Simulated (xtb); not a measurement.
## Run report: C$_{2}$H$_{6}$BFSi, geometry relaxation (part 1 of 4)

C$_{2}$H$_{6}$BFSi, computed with GFN1-xTB (xtb 6.7.1).

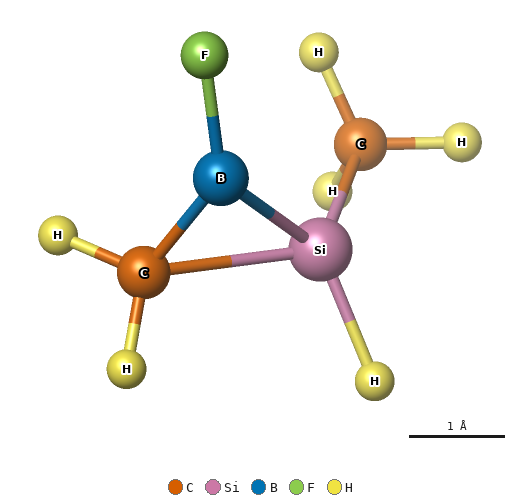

*The input geometry (ball-and-stick view, seen at a tilt).*

**The input (mol.coord)**
```
$coord
     -2.102358108169      1.417067826334     -2.159125480952  c
      0.655659376200     -0.649706738908     -1.084022494130  si
      1.199182404165     -1.775756742050      2.512353088167  c
      2.732241620029      0.454970461765      1.784770735664  b
      3.151080518291      2.807377130744      2.764404758670  f
     -2.402881253768      3.030591580585     -0.994373886778  h
     -1.884397096954      1.874457137539     -4.129845267280  h
     -3.834745635658      0.295345296018     -2.261718712258  h
      1.002556400898     -2.984538954928     -2.662397342463  h
      1.496852063316     -3.714294492474      2.510784615484  h
     -0.179278317443     -1.467750280997      4.032392091033  h
$end
```

Run on 1 thread of Intel Xeon @ 2.50GHz (Skylake/Cascade Lake), 189 GiB of memory available, shared host.

Launch command:
```bash
xtb mol.coord --gfn 1 --opt normal --parallel 1 > run.log 2> xtb.err
```

**Output**
```
* xtb version 6.7.1
   ID    Z sym.   atoms
    1    6 c      1, 3
    2   14 si     2
    3    5 b      4
    4    9 f      5
    5    1 h      6-11

           -------------------------------------------------
          |                Calculation Setup                |
           -------------------------------------------------

          program call               : xtb mol.coord --gfn 1 --opt normal --parallel 1
          coordinate file            : mol.coord
          omp threads                :                     1

           -------------------------------------------------
          |                 G F N 1 - x T B                 |
           -------------------------------------------------

      * Hamiltonian:
        H0-scaling (s, p, d)           1.850000    2.250000    2.000000
        zeta-weighting                 0.000000
      * Dispersion:
        s8                             2.400000
        a1                             0.630000
        a2                             5.000000
        s9                             0.000000
      * Repulsion:
        kExp                           1.500000
        rExp                           1.000000
      * Coulomb:
        alpha                          2.000000
        third order                    atomic
        anisotropic                    false
      * Halogen bond correction:
        rad-scale                      1.300000
        damping                        0.440000

          ...................................................
          :                      SETUP                      :
          :.................................................:
          :  # basis functions                  38          :
          :  # atomic orbitals                  37          :
          :  # shells                           23          :
          :  # electrons                        28          :
          :  # halogen bonds                     0          :
          :  max. iterations                   250          :
          :  Hamiltonian                  GFN1-xTB          :
          :  restarted?                      false          :
          :  GBSA solvation                  false          :
          :  PC potential                    false          :
          :  electronic temp.          300.0000000     K    :
          :  accuracy                    1.0000000          :
          :  -> integral cutoff          0.2500000E+02      :
          :  -> integral neglect         0.1000000E-07      :
          :  -> SCF convergence          0.1000000E-05 Eh   :
          :  -> wf. convergence          0.2000000E-04 e    :
          :  Broyden damping             0.4000000          :
          :  net charge                          0          :
          :  unpaired electrons                  0          :
          ...................................................

 iter      E             dE          RMSdq      gap      omega  full diag
   1    -15.9279083 -0.159279E+02  0.823E+00    3.17       0.0  T
   2    -15.9808229 -0.529147E-01  0.491E+00    2.78       1.0  T
   3    -15.9806197  0.203228E-03  0.843E-01    2.76       1.0  T
   4    -15.9818008 -0.118107E-02  0.138E-01    2.76       1.0  T
   5    -15.9819380 -0.137236E-03  0.396E-02    2.77       1.0  T
   6    -15.9819428 -0.473784E-05  0.139E-02    2.77       2.2  T
   7    -15.9819448 -0.209327E-05  0.557E-03    2.77       5.4  T
   8    -15.9819450 -0.174047E-06  0.169E-03    2.77      17.9  T
   9    -15.9819451 -0.267715E-07  0.529E-04    2.77      57.0  T
  10    -15.9819451 -0.282832E-08  0.150E-05    2.77    2015.1  T
  11    -15.9819451 -0.196287E-11  0.721E-06    2.77    4181.9  T

   *** convergence criteria satisfied after 11 iterations ***

         #    Occupation            Energy/Eh            Energy/eV
      -------------------------------------------------------------
         1        2.0000           -0.8207085             -22.3326
       ...           ...                  ...                  ...
         8        2.0000           -0.5278658             -14.3640
         9        2.0000           -0.5154103             -14.0250
        10        2.0000           -0.5091283             -13.8541
        11        2.0000           -0.5065820             -13.7848
        12        2.0000           -0.4579929             -12.4626
        13        2.0000           -0.4249443             -11.5633
        14        2.0000           -0.3670497              -9.9879 (HOMO)
        15                         -0.2652628              -7.2182 (LUMO)
        16                         -0.2175785              -5.9206
        17                         -0.1937691              -5.2727
        18                         -0.1524881              -4.1494
        19                         -0.1080748              -2.9409
       ...                                ...                  ...
        37                          1.2299196              33.4678
      -------------------------------------------------------------
                  HL-Gap            0.1017869 Eh            2.7698 eV
             Fermi-level           -0.3161562 Eh           -8.6030 eV

 SCC (total)                   0 d,  0 h,  0 min,  0.026 sec
 SCC setup                      ...        0 min,  0.000 sec (  0.889%)
 Dispersion                     ...        0 min,  0.000 sec (  0.329%)
 classical contributions        ...        0 min,  0.000 sec (  0.153%)
 integral evaluation            ...        0 min,  0.006 sec ( 23.092%)
 iterations                     ...        0 min,  0.008 sec ( 29.928%)
 molecular gradient             ...        0 min,  0.012 sec ( 44.010%)
 printout                       ...        0 min,  0.000 sec (  1.428%)

         :::::::::::::::::::::::::::::::::::::::::::::::::::::
         ::                     SUMMARY                     ::
         :::::::::::::::::::::::::::::::::::::::::::::::::::::
         :: total energy             -15.813898613886 Eh    ::
         :: gradient norm              0.108622349798 Eh/a0 ::
         :: HOMO-LUMO gap              2.769762875914 eV    ::
         ::.................................................::
         :: SCC energy               -15.981945053535 Eh    ::
         :: -> electrostatic           0.021525232433 Eh    ::
         :: repulsion energy           0.171370164682 Eh    ::
         :: dispersion energy         -0.003323725033 Eh    ::
         :: halogen bond corr.         0.000000000000 Eh    ::
         :: add. restraining           0.000000000000 Eh    ::
         :: total charge              -0.000000000000 e     ::
         :::::::::::::::::::::::::::::::::::::::::::::::::::::

      -----------------------------------------------------------
     |                   =====================                   |
     |                        A N C O P T                        |
     |                   =====================                   |
     |               Approximate Normal Coordinate               |
     |                Rational Function Optimizer                |
      -----------------------------------------------------------
      -----------------------------------------------------------
     |                   =====================                   |
     |                        A N C O P T                        |
     |                   =====================                   |
     |               Approximate Normal Coordinate               |
     |                Rational Function Optimizer                |
      -----------------------------------------------------------

          ...................................................
          :                      SETUP                      :
          :.................................................:
          :   optimization level            normal          :
          :   max. optcycles                   200          :
          :   ANC micro-cycles                  20          :
          :   degrees of freedom                27          :
          :.................................................:
          :   RF solver                   davidson          :
          :   write xtbopt.log                true          :
          :   linear?                        false          :
          :   energy convergence         0.5000000E-05 Eh   :
          :   grad. convergence          0.1000000E-02 Eh/α :
          :   maxmium RF displ.          1.0000000          :
          :   Hlow (freq-cutoff)         0.1000000E-01      :
          :   Hmax (freq-cutoff)         5.0000000          :
          :   S6 in model hess.         20.0000000          :
          ...................................................

generating ANC from exact Hessian ...
Using Lindh-Hessian (1995)
 Shifting diagonal of input Hessian by    7.6350968152321102E-003
 Lowest  eigenvalues of input Hessian
    0.000000    0.000000    0.000000    0.000000    0.000000    0.000000
    0.010000    0.011666    0.012965    0.015251    0.023026    0.033016
    0.038406    0.041466    0.055139    0.071266    0.089390    0.102029
 Highest eigenvalues
    0.944740    1.022902    1.137298    1.184869    1.201506    1.686624

........................................................................
.............................. CYCLE    1 ..............................
........................................................................

 iter      E             dE          RMSdq      gap      omega  full diag
   1    -15.9819451 -0.159819E+02  0.741E-06    2.77       0.0  T
   2    -15.9819451 -0.479616E-12  0.188E-06    2.77   16013.9  T
   3    -15.9819451 -0.692779E-13  0.400E-07    2.77   75405.6  T
     SCC iter.                  ...        0 min,  0.003 sec
     gradient                   ...        0 min,  0.012 sec
 * total energy  :   -15.8138986 Eh     change       -0.1616485E-12 Eh
   gradient norm :     0.1086223 Eh/α   predicted     0.0000000E+00 (-100.00%)
   displ. norm   :     0.3440800 α      lambda       -0.2431540E-01
   maximum displ.:     0.1590590 α      in ANC's #11, #6, #12, ...

........................................................................
.............................. CYCLE    2 ..............................
........................................................................

 iter      E             dE          RMSdq      gap      omega  full diag
   1    -15.9829697 -0.159830E+02  0.187E-01    3.00       0.0  T
   2    -15.9830646 -0.949014E-04  0.959E-02    3.00       1.0  T
   3    -15.9830691 -0.447152E-05  0.417E-02    3.00       1.0  T
   4    -15.9830731 -0.398066E-05  0.774E-03    3.01       3.9  T
   5    -15.9830733 -0.276128E-06  0.318E-03    3.01       9.5  T
   6    -15.9830733 -0.467181E-08  0.644E-04    3.01      46.8  T
   7    -15.9830733 -0.408141E-09  0.169E-04    3.01     178.7  T
   8    -15.9830733 -0.804636E-10  0.243E-05    3.01    1242.1  T
     SCC iter.                  ...        0 min,  0.005 sec
     gradient                   ...        0 min,  0.012 sec
 * total energy  :   -15.8296788 Eh     change       -0.1578014E-01 Eh
   gradient norm :     0.0469074 Eh/α   predicted    -0.1359706E-01 ( -13.83%)
   displ. norm   :     0.2828120 α      lambda       -0.7250673E-02
   maximum displ.:     0.1687664 α      in ANC's #4, #15, #7, ...

........................................................................
.............................. CYCLE    3 ..............................
........................................................................

 iter      E             dE          RMSdq      gap      omega  full diag
   1    -15.9831745 -0.159832E+02  0.165E-01    3.02       0.0  T
   2    -15.9832673 -0.928426E-04  0.810E-02    3.03       1.0  T
   3    -15.9832736 -0.629051E-05  0.402E-02    3.03       1.0  T
   4    -15.9832762 -0.257261E-05  0.674E-03    3.03       4.5  T
   5    -15.9832763 -0.133724E-06  0.265E-03    3.03      11.4  T
   6    -15.9832763 -0.456081E-08  0.531E-04    3.03      56.7  T
   7    -15.9832763 -0.729703E-09  0.142E-04    3.03     212.1  T
   8    -15.9832763 -0.492939E-10  0.169E-05    3.03    1779.6  T
     SCC iter.                  ...        0 min,  0.005 sec
     gradient                   ...        0 min,  0.012 sec
 * total energy  :   -15.8338770 Eh     change       -0.4198225E-02 Eh
   gradient norm :     0.0200148 Eh/α   predicted    -0.3915299E-02 (  -6.74%)
   displ. norm   :     0.1397581 α      lambda       -0.1224000E-02
   maximum displ.:     0.0843876 α      in ANC's #3, #11, #15, ...

........................................................................
.............................. CYCLE    4 ..............................
........................................................................

 iter      E             dE          RMSdq      gap      omega  full diag
   1    -15.9845239 -0.159845E+02  0.598E-02    3.00       0.0  T
   2    -15.9845307 -0.686130E-05  0.311E-02    3.00       1.0  T
   3    -15.9845310 -0.224181E-06  0.102E-02    3.00       3.0  T
   4    -15.9845310 -0.407130E-07  0.219E-03    3.00      13.8  T
   5    -15.9845310 -0.227768E-08  0.311E-04    3.00      96.9  T
   6    -15.9845310 -0.601865E-10  0.108E-04    3.00     279.8  T
   7    -15.9845310 -0.196394E-10  0.357E-05    3.00     843.8  T
     SCC iter.                  ...        0 min,  0.004 sec
     gradient                   ...        0 min,  0.012 sec
 * total energy  :   -15.8347019 Eh     change       -0.8249335E-03 Eh
   gradient norm :     0.0104959 Eh/α   predicted    -0.6239544E-03 ( -24.36%)
   displ. norm   :     0.1479234 α      lambda       -0.5625955E-03
   maximum displ.:     0.1081068 α      in ANC's #3, #5, #10, ...

........................................................................
.............................. CYCLE    5 ..............................
........................................................................
```

Timing: the xtb run behind this (11 atoms in its input) needed 0.41 s (wall time) on one thread of Intel Xeon at 2.5 GHz (Skylake/Cascade Lake). The machine was shared with other jobs.
